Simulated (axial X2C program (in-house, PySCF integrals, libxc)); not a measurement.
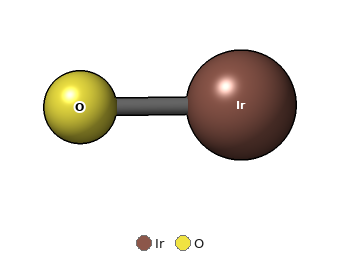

*The molecule at the reference distance of 1.712 Å.*

# Run report: IrO⁺, relativistic diatomic calculation

- system: IrO⁺, single determinant with M_S = 2 and |Λ| = 2.
- method: PBE0, spin-free X2C-1e, Ir dyall-cv3z, O dyall-av3z (cores contracted) (axial X2C program (in-house, PySCF integrals, libxc))

**The input**
```
{"zs": [77, 8], "q": 1, "bas": ["dyall-cv3z", "dyall-av3z"], "levels": ["PBE0", "HF", "TPSSh"], "cc": true, "r0": 1.72, "thr": -2.0, "nmax": 90, "npts": 10, "nst": 2, "ntry": 6}
```

The line is the task of a batch: nuclear charges, charge, bases, the levels to run, a first guess of the distance and further settings. This report covers PBE0 without spin-orbit coupling. The log is that of the reference distance 1.712 Å.

Hardware: 1 thread of Arm Neoverse V2, 24 GiB of memory available, shared host.

Launched within a batch (the task file carries these settings):
```bash
python <driver script> task.json out
```

**The program's output**
```
spin-free X2C-1e  PBE0
basis functions 232  fitting functions 1164  grid points 5076
iter        total energy     max residual
   1     -17903.468523792     3.97e+01
   2     -17904.388430980     4.75e-01
   3     -17904.392262306     3.60e-01
   4     -17904.393903368     1.45e-01
   5     -17904.393950829     1.09e-01
   6     -17904.394273190     6.93e-03
   7     -17904.394275508     6.25e-03
   8     -17904.394278181     2.54e-04
   9     -17904.394278216     2.42e-04
  10     -17904.394278234     7.24e-05
  11     -17904.394278236     1.33e-05
converged
one-electron -24904.02227728  Coulomb 7170.25939587  exact exchange -88.84321258  xc functional -272.19306855  nuclear repulsion 190.40488430
```

**The points of the curve**

```
R (Å)    E (hartree)  dipole (D; origin at the first atom, positive when the second is positive)  highest filled (eV)  lowest empty (eV)
1.609  −17904.384893                                                                       −1.52               −15.45             −12.13
1.661  −17904.392567                                                                       −1.61               −15.62             −12.04
1.712  −17904.394278                                                                       −1.65               −15.58             −11.94
1.772  −17904.390800                                                                       −1.67               −15.46             −11.82
1.832  −17904.383262                                                                       −1.63               −15.33             −11.70
```

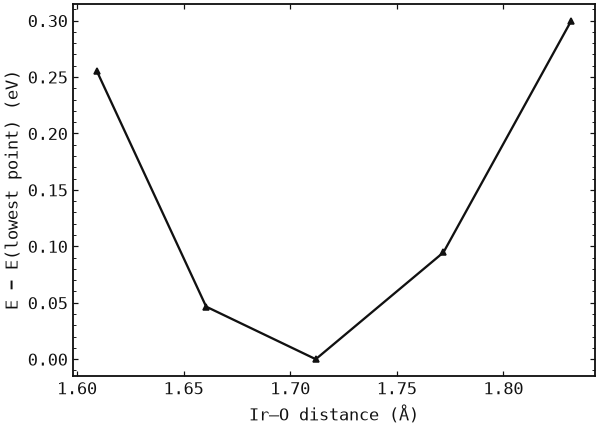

*Energy at 5 bond lengths, for one set of occupations held fixed; the line joins the points.*

A polynomial of degree 3 through 5 points gives rₑ = 1.704 Å, ωₑ = 933.7 cm⁻¹ and Bₑ = 0.3932 cm⁻¹. The minimum lies 4.28 eV below Ir⁺ + O, each computed as one determinant at the same level.

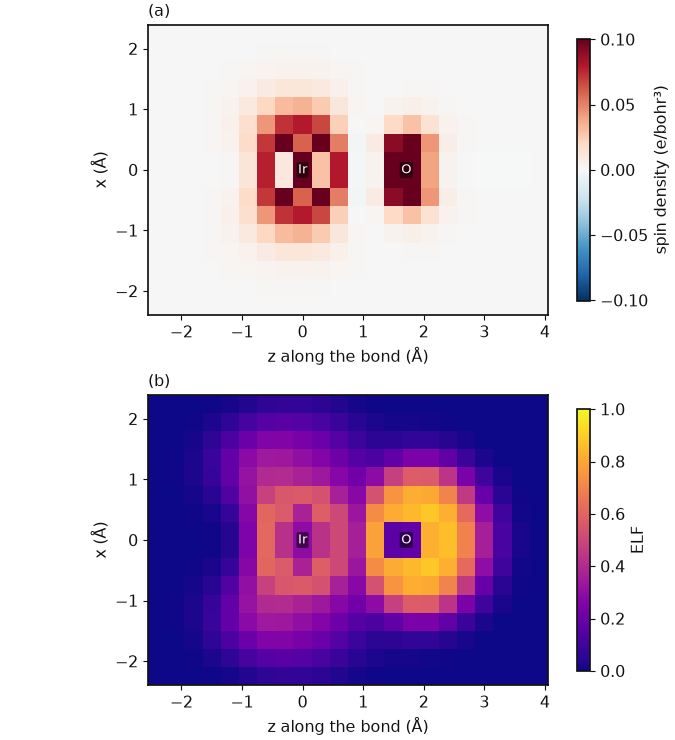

*(a) spin density; (b) electron localisation function, in a plane that holds the axis, at 1.71 Å, on points 0.3 Å apart (one half computed, the other mirrored); the structure near the nuclei is finer than these points.*

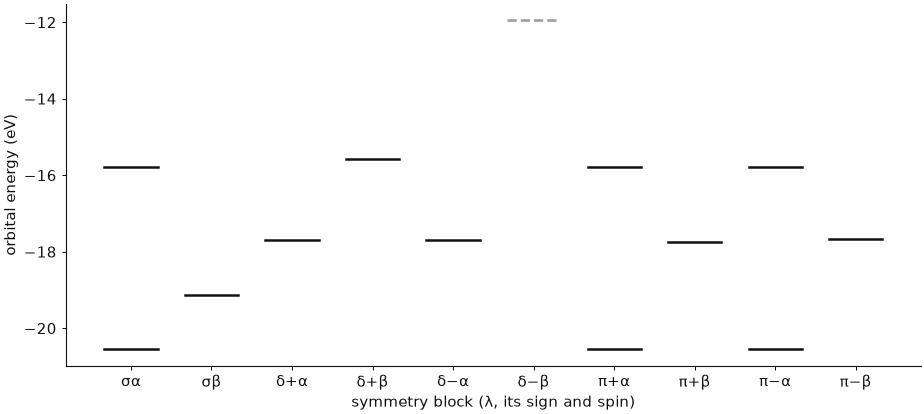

*Orbital energies near the frontier at 1.71 Å, filled (solid) and empty (dashed); a label such as π−α means λ = −1 and α spin.*

The highest filled orbital (δ+β; 99 % Ir d) lies at −15.58 eV, the lowest empty one (δ−β; 99 % Ir d) at −11.94 eV.

**Results in brief**

| quantity | value |
| --- | --- |
| outcome | converged |
| bond length rₑ | 1.704 Å |
| ωₑ | 933.7 cm⁻¹ |
| energy at the minimum | −17904.39433 hartree |
| depth below the fragments | 4.28 eV |
| largest ⟨S²⟩ along the curve | 6.01 |
| wall time | 10 s |
| peak memory | 0.94 GiB |

**Remarks**

Limits: 5 of the 10 points asked for were kept.
